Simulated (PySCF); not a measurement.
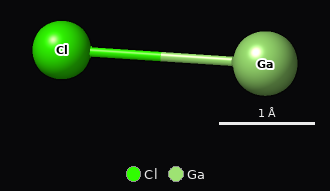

**Figure 1.** The structure as given in the input (ball-and-stick view, seen at a tilt). Sticks mark near contacts.

**Run report: GaCl, geometry relaxation**

GaCl (Gallium Monochloride), computed with PBE0-D3(BJ)/def2-SVP geometry optimisation, gas phase (PySCF 2.14.0).

Input file:
```
{"job": {"xc": "PBE0", "basis": "def2-SVP", "d3": "d3bj", "grid": 1, "maxiter": 30, "shake": 0.01, "kind": "geom"}, "charge": 0, "multiplicity": 1}
Cl     1.106270    -0.028870     0.001840
Ga    -1.088780     0.000050    -0.013970
```

The first line tells a small driver script what to run in PySCF; the rest is the geometry in Å.

Launch command:
```bash
OMP_NUM_THREADS=1 python <driver script> task.json out
```

The program's output:
```
step   0  E = -2384.32304410  max force = 0.005482
step   1  E = -2384.32312483  max force = 0.002483
step   2  E = -2384.32314818  max force = 0.000909
step   3  E = -2384.32315238  max force = 0.000033
optimisation converged
```

Trajectory as extended XYZ (Å, eV, eV/Å), 4 frames, from step=0 to step=3:
```
2
Properties=species:S:1:pos:R:3:forces:R:3 step=0 energy=-64880.73475
Cl    1.1063   -0.0289    0.0018    0.2819  -0.0045   0.0025
Ga   -1.0888    0.0001   -0.0140   -0.2819   0.0045  -0.0025
2
Properties=species:S:1:pos:R:3:forces:R:3 step=1 energy=-64880.73695
Cl    1.1234   -0.0435    0.0069   -0.1277   0.0017  -0.0006
Ga   -1.1037    0.0138   -0.0192    0.1277  -0.0017   0.0006
2
Properties=species:S:1:pos:R:3:forces:R:3 step=2 energy=-64880.73758
Cl    1.1200   -0.0441    0.0073   -0.0467  -0.0004   0.0004
Ga   -1.1003    0.0144   -0.0196    0.0467   0.0004  -0.0004
2
Properties=species:S:1:pos:R:3:forces:R:3 step=3 energy=-64880.73770
Cl    1.1179   -0.0452    0.0079    0.0013  -0.0017   0.0010
Ga   -1.0982    0.0156   -0.0202   -0.0013   0.0017  -0.0010
```

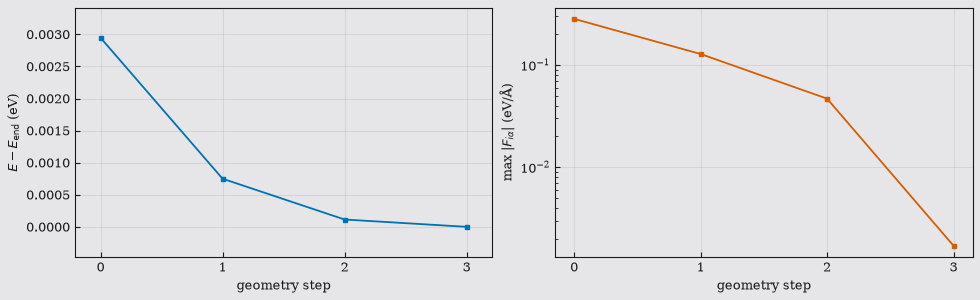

**Figure 2.** Progress of the relaxation, step by step (steps are counted from 0). The largest moves after the best rigid fit, 0.011 Å, are those of Cl1 and Ga2. Largest moves by element: Cl 0.011 Å, Ga 0.011 Å. Distances before and after: Cl1–Ga2 2.195 → 2.217 Å. After 3 geometry steps the energy has fallen by 0.003 eV. Largest force component: 0.28 eV/Å at the start, 0.0017 eV/Å at the end. (Atoms are counted from 1 in the order of the input.)

Key numbers:

```json
{"quantity": "outcome", "value": "converged"}
{"quantity": "total energy", "value": "−2384.323152 hartree"}
{"quantity": "dipole moment", "value": "2.04 D"}
{"quantity": "point group", "value": "Cinfv"}
{"quantity": "hardware", "value": "1 CPU thread, shared host"}
{"quantity": "wall time", "value": "2.4 s"}
{"quantity": "peak memory", "value": "0.27 GiB"}
```

Hardware: one thread of Intel Xeon 6975P-C. The machine was shared with other jobs.
